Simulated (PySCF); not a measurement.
**C6H8OSSi: density, localisation and related maps**

```xyz
17

C     1.2183   -1.3055   -1.7149
C     0.6312   -0.4781   -0.8330
O     1.3164    0.3263    0.0167
Si    2.9848    0.4770    0.1695
C    -0.8148   -0.3294   -0.6695
C    -1.8518   -0.9772   -1.3063
C    -3.1259   -0.5426   -0.8631
C    -3.0400    0.4280    0.1042
S    -1.4145    0.8160    0.4791
H     2.3045   -1.3816   -1.7949
H     0.6196   -1.9272   -2.3789
H     3.5825    0.9477   -1.1142
H     3.1772    1.4829    1.2449
H     3.5905   -0.8327    0.5497
H    -1.7001   -1.7433   -2.0673
H    -4.0712   -0.9326   -1.2428
H    -3.8554    0.9354    0.6182
```

Geometry: PBE0-D3(BJ)/def2-SVP.

The calculation used PySCF 2.14.0, PBE0/pcSseg-1, SCF density, gas phase, non-relativistic.

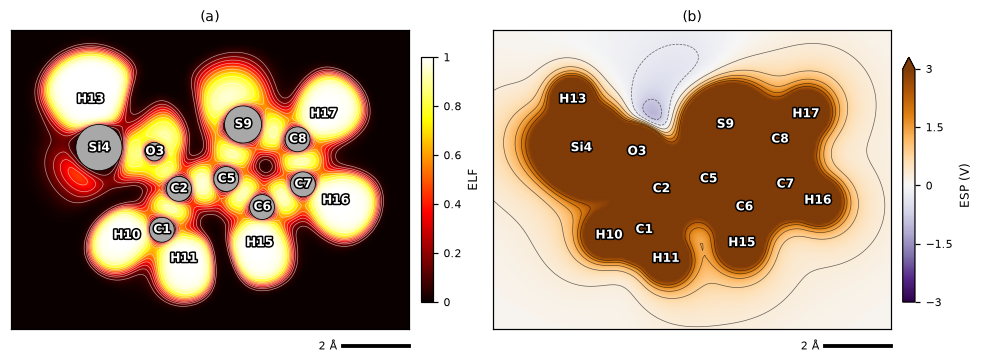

Figure 1. (a) electron localisation function; (b) electrostatic potential on the plane of atoms C5, S9 and C8. Grey discs cover the atomic cores in the ELF map.

Describe what can be read from this map.

The section cuts through C, O, Si, S and H sites. C–C (1.34 Å): the ELF peaks at about 0.95 between the atoms (a multiple bond). C–O (1.36 Å): the ELF peaks at about 0.90 between the atoms: a shared but strongly polarised pair. Si–O (1.68 Å): the ELF peaks at about 0.90 between the atoms: a polar covalent bond. C–S (1.71 Å): the ELF peaks at about 0.90 between the atoms: localised, covalent bonding. C–H (1.09 Å): the ELF climbs to about 1 towards the hydrogen, as it does in any bond to H: a covalent bond by its length. The ELF also peaks beside O3 and S9, away from the bonds: lone-pair regions. In this plane, outside the dense part of the molecule, the potential is most negative (−1.1 V) near O3.

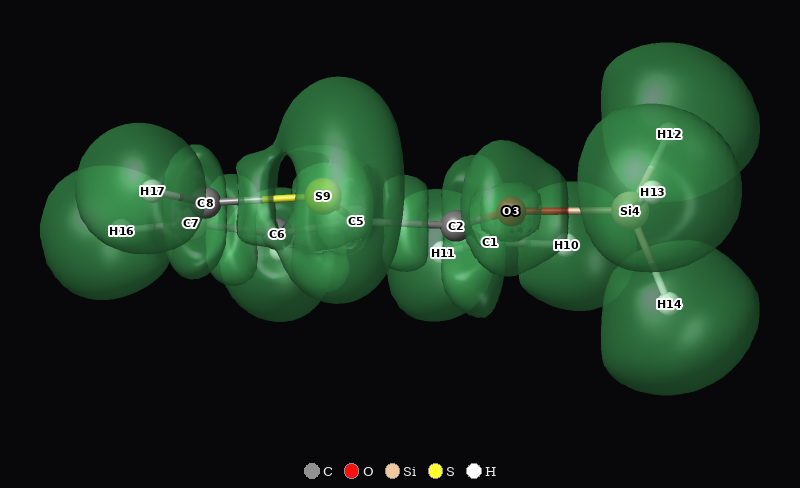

Figure 2. Isosurface of the electron localisation function at 0.75 (green), seen from one side. Only the valence region is drawn (cores and ρ < 0.01 e/Å³ removed).

Identify the bonds, lone pairs and shells in this picture.

The ELF exceeds this value in five regions between bonded C–C atoms (shared pairs), eight regions around hydrogen nuclei, one region on O in which the atom's valence shell and bonds are merged and one region on S in which the atom's valence shell and bonds are merged.

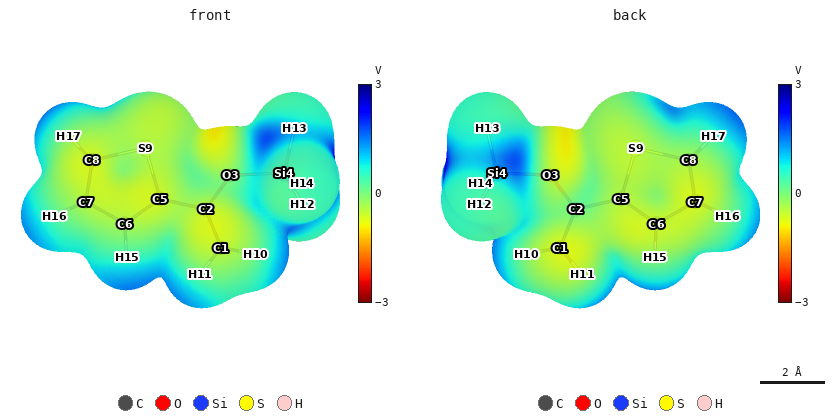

Figure 3. The molecular electrostatic potential painted on the density surface at 0.004 e/bohr³, seen from the front and from behind; the colour scale runs from red (negative) to blue (positive).

Where is the surface potential most negative and most positive?

The most negative region (about −0.9 V) lies over O3, the most positive (about +2.5 V) over Si4.

What dipole moment does the calculation give?

Its dipole moment is 0.55 D.

The PBE0/pcSseg-1 NMR shielding run behind this (17 atoms in its input) took 2.1 min of wall time on one thread of Intel Xeon at 2.5 GHz, with a peak memory of 1 GiB. The host was shared, so the time is rough.
